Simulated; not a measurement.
# A thicker film of MgO (001) from five thinner ones

In a field along its normal an insulating film takes a dipole p. Written as a length, p/(ε₀AE), it should grow by 1 − 1/ε for each ångström added.

Set-up. Plane waves with PAW datasets (the program's set soft_2), PBEsol; rocksalt films relaxed at a bulk in-plane lattice constant near the measured one, then held in weak fields of both signs with a dipole correction (A is the cell's area, E the outer field).

```tsv
run	distance between the outer atoms (Å)	p/(ε₀AE) (Å)
3 units	4.264	5.374
4 units	6.373	6.830
5 units	8.481	8.290
6 units	10.590	9.751
8 units	14.806	12.668
10 units	19.022	?
```

Q: Estimate the withheld value from the rows shown.

A least-squares line through the 5 rows shown has slope 0.6920 and intercept 2.4219; no row lies more than 0.002 Å off it. That slope means ε = 1/(1 − 0.6920) = 3.25. At 19.022 it gives 0.6920 × 19.022 + 2.4219 = 15.585 Å, beyond the rows fitted. Rounding and scatter of the rows alone allow about ±0.004 Å there.

The run itself gives 15.584 Å: a miss of −0.001 Å, or 0.0 % of the value. The length is met to within 1 %, though ε is more sensitive than the length: the two thickest films give ε = 3.24.

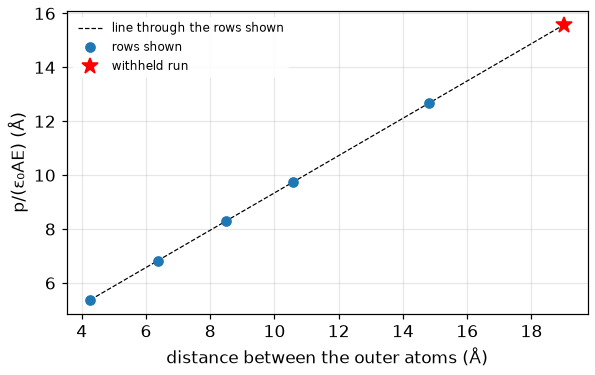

The fit and the withheld run.

**Limits.** This is the electronic response alone. A unit is one step of the cut along the normal (a plane, a pair of planes or a cell), and the layers relax along it, away from their bulk spacing where the functional's lattice constant differs from the one held.

Wall times in the study that this comes from, which may hold more runs than are used here (PBEsol, MgO, k-mesh 10×10×1, cutoff 420 eV), all on 4 threads of Arm Neoverse V2, shared host:

| run | atoms | runs | wall time |
| --- | --- | --- | --- |
| relaxation of atoms | 6 | 3 | 8 to 8.7 s each |
| SCF | 6 | 3 | 3.2 to 3.8 s each |
| relaxation of atoms | 8 | 1 | 14 s |
| SCF | 8 | 3 | 5.4 to 6 s each |
| relaxation of atoms | 10 | 3 | 16 to 17 s each |
| SCF | 10 | 3 | 6.7 to 7.9 s each |
| relaxation of atoms | 12 | 1 | 22 s |
| SCF | 12 | 3 | 8.5 to 9.7 s each |
| relaxation of atoms | 16 | 3 | 36 to 39 s each |
| SCF | 16 | 3 | 15 to 17 s each |
| relaxation of atoms | 20 | 1 | 60 s |
| SCF and DOS | 20 | 1 | 26 s |
| SCF | 20 | 2 | 28 s each |

[Logs are printed without paths, hosts, clocks, repeated set-up lines and the standing remarks that a program may print on its own settings, such as how far it seeks lower states.]
